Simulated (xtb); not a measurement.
# Geometry relaxation, with input and output: CH3AlS (part 1 of 3)

The run: geometry relaxation of CH3AlS. Method and program: GFN2-xTB (xtb 6.7.1 later snapshot).

The geometry comes from this level: GFN2-xTB.

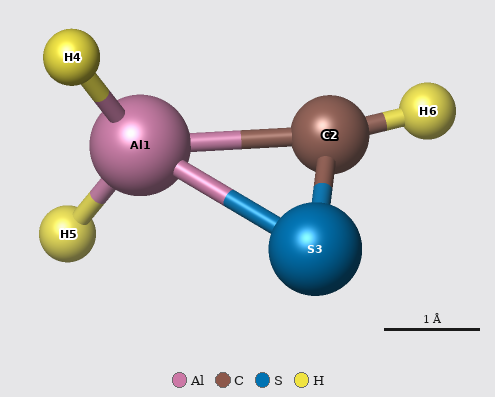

The structure as given in the input (ball-and-stick view, seen at a tilt; atoms are numbered from 1 in the order of the input). Sticks mark near contacts.

Results in brief:

| quantity | value |
| --- | --- |
| outcome | converged |
| electrons treated | 16 |
| total energy | −7.932606 hartree |
| dispersion energy | −0.003347 hartree |
| basis functions | 27 |
| HOMO | −10.41 eV |
| LUMO | −9.35 eV |
| zero-point energy | 0.027324 hartree |
| dipole moment | 1.44 D |
| wavenumbers, lowest and highest | 192 and 2938 cm⁻¹ |
| hardware | 1 thread of Arm Neoverse V1, 24 GiB of memory available, shared host |
| peak memory | 0.073 GiB |

Input file (struc.xyz):
```
6
start
Al    -0.65432000     0.06158000    -0.62254000
C      0.80753000     0.39257000     0.70701000
S      0.68170000    -1.26552000     0.80392000
H     -2.11444000     0.12532000    -0.14892000
H     -0.28483000    -0.14210000    -2.09893000
H      1.56435000     0.82815000     1.35946000
```

File .CHRG:
```
0
```

File .UHF:
```
0
```

Launch command:
```bash
xtb struc.xyz --ohess vtight --gfn2 | tee xtb.out
```

What the program printed:
```
* xtb version 6.7.1
   ID    Z sym.   atoms
    1   13 Al     1
    2    6 C      2
    3   16 S      3
    4    1 H      4-6

           -------------------------------------------------
          |                Calculation Setup                |
           -------------------------------------------------

          program call               : xtb struc.xyz --ohess vtight --gfn2
          coordinate file            : struc.xyz
          omp threads                :                     1

           -------------------------------------------------
          |                 G F N 2 - x T B                 |
           -------------------------------------------------

      * Hamiltonian:
        H0-scaling (s, p, d)           1.850000    2.230000    2.230000
        zeta-weighting                 0.500000
      * Dispersion:
        s8                             2.700000
        a1                             0.520000
        a2                             5.000000
        s9                             5.000000
      * Repulsion:
        kExp                           1.500000    1.000000
        rExp                           1.000000
      * Coulomb:
        alpha                          2.000000
        third order                    shell-resolved
        anisotropic                    true
        a3                             3.000000
        a5                             4.000000
        cn-shift                       1.200000
        cn-exp                         4.000000
        max-rad                        5.000000

          ...................................................
          :                      SETUP                      :
          :.................................................:
          :  # basis functions                  27          :
          :  # atomic orbitals                  25          :
          :  # shells                           11          :
          :  # electrons                        16          :
          :  max. iterations                   250          :
          :  Hamiltonian                  GFN2-xTB          :
          :  restarted?                      false          :
          :  GBSA solvation                  false          :
          :  PC potential                    false          :
          :  electronic temp.          300.0000000     K    :
          :  accuracy                    1.0000000          :
          :  -> integral cutoff          0.2500000E+02      :
          :  -> integral neglect         0.1000000E-07      :
          :  -> SCF convergence          0.1000000E-05 Eh   :
          :  -> wf. convergence          0.1000000E-03 e    :
          :  Broyden damping             0.4000000          :
          :  net charge                          0          :
          :  unpaired electrons                  0          :
          ...................................................

 iter      E             dE          RMSdq      gap      omega  full diag
   1     -7.8967426 -0.789674E+01  0.184E+01    1.80       0.0  T
   2     -7.9246681 -0.279255E-01  0.134E+01    1.02       1.0  T
   3     -7.8371923  0.874758E-01  0.898E+00    1.68       1.0  T
   4     -7.9901372 -0.152945E+00  0.191E+00    0.93       1.0  T
   5     -7.9955445 -0.540735E-02  0.154E+00    1.04       1.0  T
   6     -7.9962706 -0.726012E-03  0.462E-01    1.03       1.0  T
   7     -7.9964973 -0.226749E-03  0.224E-01    1.05       1.0  T
   8     -7.9965566 -0.592864E-04  0.799E-02    1.05       1.0  T
   9     -7.9965629 -0.633686E-05  0.421E-02    1.05       1.0  T
  10     -7.9965642 -0.123519E-05  0.741E-03    1.05       5.5  T
  11     -7.9965642 -0.384958E-07  0.168E-03    1.05      24.3  T
  12     -7.9965642 -0.107512E-08  0.713E-04    1.05      57.3  T
  13     -7.9965642 -0.369884E-09  0.219E-04    1.05     186.4  T

   *** convergence criteria satisfied after 13 iterations ***

         #    Occupation            Energy/Eh            Energy/eV
      -------------------------------------------------------------
         1        2.0000           -0.7385536             -20.0971
         2        2.0000           -0.5980835             -16.2747
         3        2.0000           -0.5340551             -14.5324
         4        2.0000           -0.4896621             -13.3244
         5        2.0000           -0.4645685             -12.6416
         6        2.0000           -0.4451346             -12.1127
         7        2.0000           -0.4154453             -11.3048
         8        2.0000           -0.3823356             -10.4039 (HOMO)
         9                         -0.3436444              -9.3510 (LUMO)
        10                         -0.2237073              -6.0874
        11                         -0.1914760              -5.2103
        12                         -0.1820679              -4.9543
        13                         -0.1437503              -3.9116
       ...                                ...                  ...
        25                          0.9661071              26.2891
      -------------------------------------------------------------
                  HL-Gap            0.0386912 Eh            1.0528 eV
             Fermi-level           -0.3629900 Eh           -9.8775 eV

 SCC (total)                   0 d,  0 h,  0 min,  0.004 sec
 SCC setup                      ...        0 min,  0.000 sec (  1.804%)
 Dispersion                     ...        0 min,  0.000 sec (  0.733%)
 classical contributions        ...        0 min,  0.000 sec (  0.156%)
 integral evaluation            ...        0 min,  0.001 sec ( 14.816%)
 iterations                     ...        0 min,  0.002 sec ( 60.786%)
 molecular gradient             ...        0 min,  0.001 sec ( 20.093%)
 printout                       ...        0 min,  0.000 sec (  1.268%)

         :::::::::::::::::::::::::::::::::::::::::::::::::::::
         ::                     SUMMARY                     ::
         :::::::::::::::::::::::::::::::::::::::::::::::::::::
         :: total energy              -7.932603630192 Eh    ::
         :: gradient norm              0.000929886105 Eh/a0 ::
         :: HOMO-LUMO gap              1.052842146011 eV    ::
         ::.................................................::
         :: SCC energy                -7.996563543532 Eh    ::
         :: -> isotropic ES            0.026892559812 Eh    ::
         :: -> anisotropic ES          0.002074651202 Eh    ::
         :: -> anisotropic XC          0.001253009024 Eh    ::
         :: -> dispersion             -0.003346817175 Eh    ::
         :: repulsion energy           0.063959913339 Eh    ::
         :: add. restraining           0.000000000000 Eh    ::
         :: total charge               0.000000000000 e     ::
         :::::::::::::::::::::::::::::::::::::::::::::::::::::

      -----------------------------------------------------------
     |                   =====================                   |
     |                        A N C O P T                        |
     |                   =====================                   |
     |               Approximate Normal Coordinate               |
     |                Rational Function Optimizer                |
      -----------------------------------------------------------

          ...................................................
          :                      SETUP                      :
          :.................................................:
          :   optimization level         verytight          :
          :   max. optcycles                   200          :
          :   ANC micro-cycles                  20          :
          :   degrees of freedom                12          :
          :.................................................:
          :   RF solver                   davidson          :
          :   write xtbopt.log                true          :
          :   linear?                        false          :
          :   energy convergence         0.1000000E-06 Eh   :
          :   grad. convergence          0.2000000E-03 Eh/α :
          :   maximum RF displ.          1.0000000          :
          :   Hlow (freq-cutoff)         0.1000000E-01      :
          :   Hmax (freq-cutoff)         5.0000000          :
          :   S6 in model hess.         20.0000000          :
          ...................................................

generating ANC from exact Hessian ...
Using Lindh-Hessian (1995)
 Shifting diagonal of input Hessian by    9.2256012922031227E-003
 Lowest  eigenvalues of input Hessian
    0.000000    0.000000    0.000000    0.000000    0.000000    0.000000
    0.010000    0.011955    0.012213    0.021749    0.022304    0.094401
    0.128123    0.190605    0.404094    0.472237    0.928141    1.434352
 Highest eigenvalues
    0.128123    0.190605    0.404094    0.472237    0.928141    1.434352

........................................................................
.............................. CYCLE    1 ..............................
........................................................................

 iter      E             dE          RMSdq      gap      omega  full diag
   1     -7.9965642 -0.799656E+01  0.877E-05    1.05       0.0  T
   2     -7.9965642 -0.372324E-11  0.545E-05    1.05     748.4  T
   3     -7.9965642 -0.122835E-11  0.393E-05    1.05    1038.6  T
     SCC iter.                  ...        0 min,  0.001 sec
     gradient                   ...        0 min,  0.001 sec
 * total energy  :    -7.9326036 Eh     change       -0.6946976E-10 Eh
   gradient norm :     0.0009300 Eh/α   predicted     0.0000000E+00 (-100.00%)
   displ. norm   :     0.0168162 α      lambda       -0.3712983E-05
   maximum displ.:     0.0099120 α      in ANC's #2, #3, #1, ...

........................................................................
.............................. CYCLE    2 ..............................
........................................................................

 iter      E             dE          RMSdq      gap      omega  full diag
   1     -7.9963156 -0.799632E+01  0.175E-01    1.05       0.0  T
   2     -7.9963193 -0.375189E-05  0.106E-01    1.05       1.0  T
   3     -7.9963186  0.775707E-06  0.531E-02    1.06       1.0  T
   4     -7.9963136  0.498713E-05  0.481E-02    1.05       1.0  T
   5     -7.9963197 -0.616650E-05  0.911E-03    1.06       4.5  T
   6     -7.9963198 -0.128198E-07  0.294E-03    1.06      13.9  T
   7     -7.9963198 -0.170205E-08  0.142E-03    1.06      28.7  T
   8     -7.9963198 -0.541905E-09  0.201E-04    1.06     202.9  T
   9     -7.9963198 -0.338840E-11  0.910E-05    1.06     448.6  T
     SCC iter.                  ...        0 min,  0.001 sec
     gradient                   ...        0 min,  0.001 sec
 * total energy  :    -7.9326025 Eh     change        0.1111990E-05 Eh
   gradient norm :     0.0006660 Eh/α   predicted    -0.1855528E-05 (-266.87%)
   displ. norm   :     0.0161654 α      lambda       -0.4652638E-05
   maximum displ.:     0.0119667 α      in ANC's #1, #2, #4, ...

........................................................................
.............................. CYCLE    3 ..............................
........................................................................

 iter      E             dE          RMSdq      gap      omega  full diag
   1     -7.9961990 -0.799620E+01  0.175E-01    1.06       0.0  T
   2     -7.9962015 -0.248895E-05  0.921E-02    1.05       1.0  T
   3     -7.9962016 -0.614274E-07  0.369E-02    1.05       1.1  T
   4     -7.9962014  0.124094E-06  0.168E-02    1.05       2.4  T
   5     -7.9962016 -0.118189E-06  0.614E-03    1.05       6.7  T
   6     -7.9962016 -0.606934E-07  0.369E-03    1.05      11.1  T
   7     -7.9962016 -0.222580E-07  0.132E-03    1.05      30.9  T
   8     -7.9962016 -0.122750E-09  0.977E-05    1.05     417.9  T
   9     -7.9962016 -0.432721E-11  0.562E-05    1.05     727.1  T
     SCC iter.                  ...        0 min,  0.001 sec
     gradient                   ...        0 min,  0.001 sec
 * total energy  :    -7.9326049 Eh     change       -0.2368380E-05 Eh
   gradient norm :     0.0004367 Eh/α   predicted    -0.2327690E-05 (  -1.72%)
   displ. norm   :     0.0111112 α      lambda       -0.1592479E-05
   maximum displ.:     0.0079866 α      in ANC's #2, #1, #4, ...

........................................................................
.............................. CYCLE    4 ..............................
........................................................................

 iter      E             dE          RMSdq      gap      omega  full diag
   1     -7.9962861 -0.799629E+01  0.122E-01    1.05       0.0  T
   2     -7.9962880 -0.191587E-05  0.828E-02    1.05       1.0  T
   3     -7.9962876  0.360182E-06  0.417E-02    1.05       1.0  T
   4     -7.9962849  0.272716E-05  0.344E-02    1.05       1.2  T
   5     -7.9962882 -0.326431E-05  0.557E-03    1.05       7.3  T
   6     -7.9962882 -0.599050E-08  0.185E-03    1.05      22.1  T
   7     -7.9962882 -0.960221E-09  0.791E-04    1.05      51.6  T
   8     -7.9962882 -0.153358E-09  0.114E-04    1.05     358.8  T
     SCC iter.                  ...        0 min,  0.001 sec
     gradient                   ...        0 min,  0.001 sec
 * total energy  :    -7.9326044 Eh     change        0.4763259E-06 Eh
   gradient norm :     0.0003869 Eh/α   predicted    -0.7963914E-06 (-267.19%)
   displ. norm   :     0.0102082 α      lambda       -0.1732591E-05
   maximum displ.:     0.0096917 α      in ANC's #2, #1, #4, ...

........................................................................
.............................. CYCLE    5 ..............................
........................................................................

 iter      E             dE          RMSdq      gap      omega  full diag
   1     -7.9963226 -0.799632E+01  0.917E-02    1.05       0.0  T
   2     -7.9963245 -0.185727E-05  0.748E-02    1.05       1.0  T
   3     -7.9963245 -0.323184E-07  0.477E-02    1.05       1.0  T
   4     -7.9963234  0.114466E-05  0.221E-02    1.05       1.8  T
   5     -7.9963245 -0.116811E-05  0.593E-03    1.05       6.9  T
   6     -7.9963246 -0.614776E-07  0.161E-03    1.05      25.3  T
   7     -7.9963246 -0.366183E-09  0.457E-04    1.05      89.3  T
   8     -7.9963246 -0.516565E-11  0.997E-05    1.05     409.3  T
     SCC iter.                  ...        0 min,  0.001 sec
     gradient                   ...        0 min,  0.001 sec
 * total energy  :    -7.9326054 Eh     change       -0.1027560E-05 Eh
   gradient norm :     0.0001930 Eh/α   predicted    -0.8667062E-06 ( -15.65%)
   displ. norm   :     0.0040546 α      lambda       -0.2889966E-06
   maximum displ.:     0.0026360 α      in ANC's #2, #5, #6, ...

........................................................................
.............................. CYCLE    6 ..............................
........................................................................

 iter      E             dE          RMSdq      gap      omega  full diag
   1     -7.9962567 -0.799626E+01  0.250E-02    1.05       0.0  T
   2     -7.9962567 -0.777545E-07  0.219E-02    1.05       1.9  T
   3     -7.9962567 -0.212389E-08  0.123E-02    1.05       3.3  T
   4     -7.9962566  0.827751E-07  0.668E-03    1.05       6.1  T
   5     -7.9962567 -0.925388E-07  0.194E-03    1.05      21.1  T
   6     -7.9962567 -0.726415E-08  0.474E-04    1.05      86.1  T
   7     -7.9962567 -0.114830E-09  0.879E-05    1.05     464.3  T
     SCC iter.                  ...        0 min,  0.001 sec
     gradient                   ...        0 min,  0.001 sec
 * total energy  :    -7.9326055 Eh     change       -0.9803171E-07 Eh
   gradient norm :     0.0001308 Eh/α   predicted    -0.1437359E-06 (  46.62%)
   displ. norm   :     0.0013722 α      lambda       -0.6978878E-07
   maximum displ.:     0.0010220 α      in ANC's #5, #6, #8, ...

   *** GEOMETRY OPTIMIZATION CONVERGED AFTER 6 ITERATIONS ***

------------------------------------------------------------------------
 total energy gain   :        -0.0000019 Eh       -0.0012 kcal/mol
 total RMSD          :         0.0047878 a0        0.0025 Å
 total power (kW/mol):        -0.0008339 (step)   -0.3582 (real)
------------------------------------------------------------------------

 ANCopt (total)                0 d,  0 h,  0 min,  0.014 sec
 optimizer setup                ...        0 min,  0.000 sec (  0.505%)
 model hessian                  ...        0 min,  0.000 sec (  0.672%)
 ANC generation                 ...        0 min,  0.000 sec (  0.452%)
 coordinate transformation      ...        0 min,  0.000 sec (  0.190%)
 single point calculation       ...        0 min,  0.013 sec ( 92.388%)
 optimization log               ...        0 min,  0.000 sec (  2.361%)
 hessian update                 ...        0 min,  0.000 sec (  0.150%)
 rational function              ...        0 min,  0.000 sec (  1.943%)

================
 final structure:
================
```

Run time: the xtb run behind this (6 atoms in its input) took 0.12 s on one thread of Arm Neoverse V1. The machine was shared with other jobs.
